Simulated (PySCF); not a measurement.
C₅H₁₅NSi₂

The calculation's input:

```
{"job": {"kind": "uv", "xc": "PBE0", "basis": "def2-SVPD", "ip": true}, "charge": 0, "multiplicity": 1}
C     -2.151876     0.183613     0.945582
C     -1.280783     0.001216    -0.293689
C     -1.699488     0.935878    -1.420675
N      0.140357     0.154123     0.024567
Si     1.158349    -1.221787     0.386793
C      2.835076    -0.360799     0.522947
C      2.570103     1.073200     1.022398
Si     0.974246     1.685150     0.211113
H     -3.214378     0.004358     0.718100
H     -2.055882     1.208406     1.338886
H     -1.847642    -0.512826     1.741531
H     -1.430281    -1.033040    -0.658395
H     -2.752798     0.775357    -1.696143
H     -1.596438     1.991866    -1.116358
H     -1.076421     0.777623    -2.313154
H      1.094265    -2.248630    -0.703594
H      0.767271    -1.921476     1.657797
H      3.280065    -0.340191    -0.486864
H      3.545336    -0.903809     1.167415
H      3.425448     1.744899     0.842005
H      2.399057     1.070240     2.112966
H      0.225351     2.656936     1.072320
H      1.230554     2.376572    -1.095404
```

Launched as:

```sh
OMP_NUM_THREADS=1 python probes_run.py task.json out
```

Geometry: PBE0-D3(BJ)/def2-SVP.

The calculation used PBE0/def2-SVPD, SCF density, gas phase (PySCF).

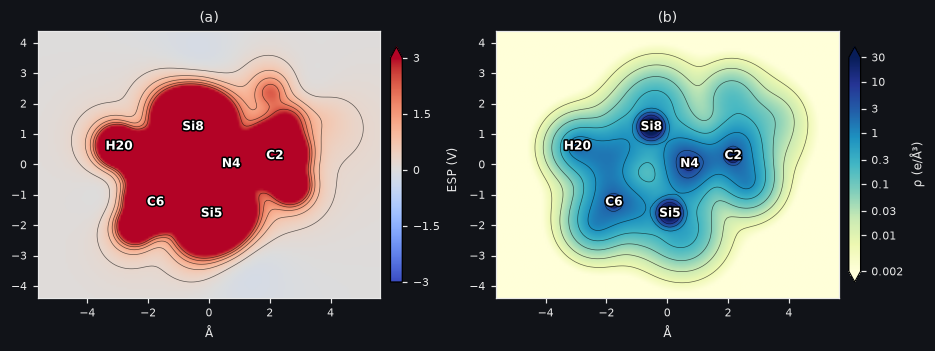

Figure 1. (a) molecular electrostatic potential; (b) total electron density on the plane of atoms C2, N4 and Si8.

Read the bonding off the picture.

The plane passes through C, N, Si and H nuclei. C–N (1.46 Å): the density is about 1.8 e/Å³ at the midpoint. Si–N (1.75 Å): ρ is about 1 e/Å³ halfway. C–Si (1.89 Å): ρ at the midpoint is about 0.95 e/Å³. The potential has no marked negative region in this plane.

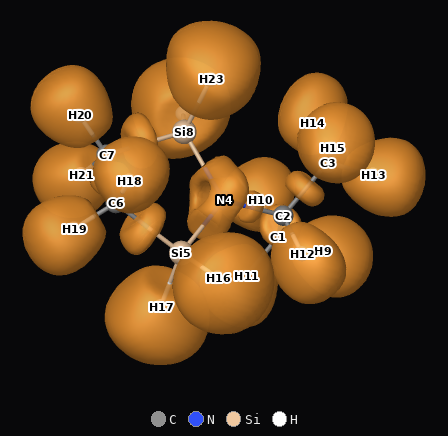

Figure 2. Isosurface of the electron localisation function at 0.8 (orange), seen at a tilt. Core shells and regions of very low density are left out.

Where are the electrons localised?

The surface consists of three regions between bonded C–C atoms (shared pairs), one region between bonded C–N atoms (shared pairs), two regions between bonded C–Si atoms (shared pairs), 15 regions around hydrogen nuclei and one region on N in which the atom's valence shell and bonds are merged. Along the contacts the grid gives the following. C–N (1.46 Å): the ELF peaks at about 0.90 between the atoms: a shared electron pair. C–C (1.52 Å): the ELF peaks at about 0.95 between the atoms (a covalent bond).

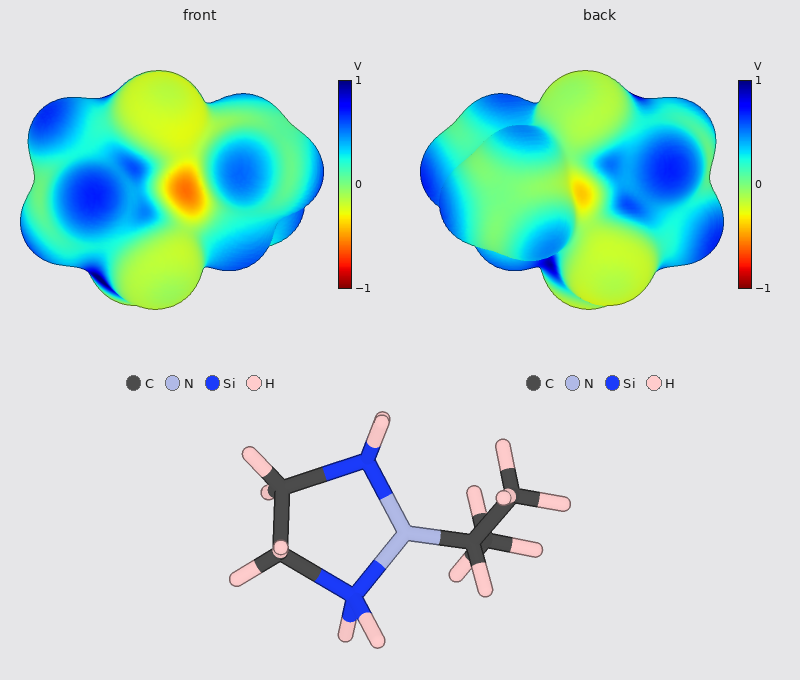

Figure 3. The electrostatic potential painted on the density surface at 0.002 e/bohr³, seen from the front and from behind; red is negative and blue positive. The bare structure is drawn below in the same view.

Describe the electrostatic potential map.

The most negative region (about −0.5 V) lies over N4, the most positive (about +0.9 V) over Si5 and Si8.

What dipole moment does the calculation give?

Its dipole moment is 0.03 D.

Timing: the TDDFT PBE0/def2-SVPD run behind this (23 atoms in its input) took 6 min of wall time on one thread of Arm Neoverse N1, with a peak memory of 1.1 GiB. The host was shared, so the time is rough.
